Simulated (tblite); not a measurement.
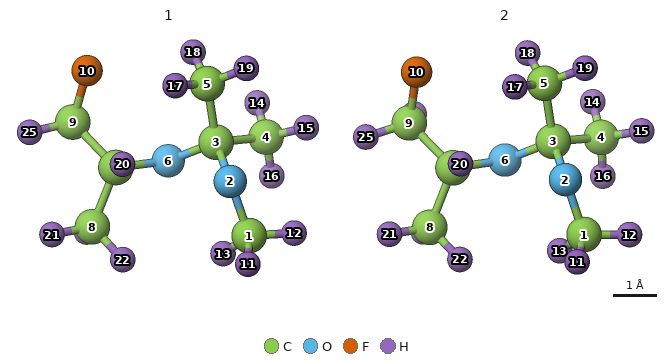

Two geometries of C7H15FO2, drawn at one scale. One is the start of a relaxation, the other its converged end. The picture is a ball-and-stick view, seen face on.

Computed with tblite, GFN2-xTB geometry optimisation, gas phase. 

Question: Which geometry has the lower energy?

Answer: Structure 2 is the relaxed one. Over 64 geometry steps the energy falls by 0.121 eV. The F atom moves most after the best rigid fit: 0.20 Å. By element the largest moves are F 0.20 Å, H 0.17 Å, O 0.05 Å, C 0.04 Å. Near-neighbour distances that change, for instance: C–O 1.437 → 1.412 Å, C–C 1.548 → 1.533 Å, C–H 1.077 → 1.093 Å, C–H 1.101 → 1.086 Å. Bond angles that change, for instance: O–C–C 110.7° → 113.2°, H–C–H 106.8° → 109.2°, C–C–F 109.5° → 111.8°.

The GFN2-xTB geometry optimisation behind this (25 atoms in its input) took 0.88 s (wall time) on one thread of Arm Neoverse N1, with a peak memory of 0.18 GiB. The host was shared with other jobs.
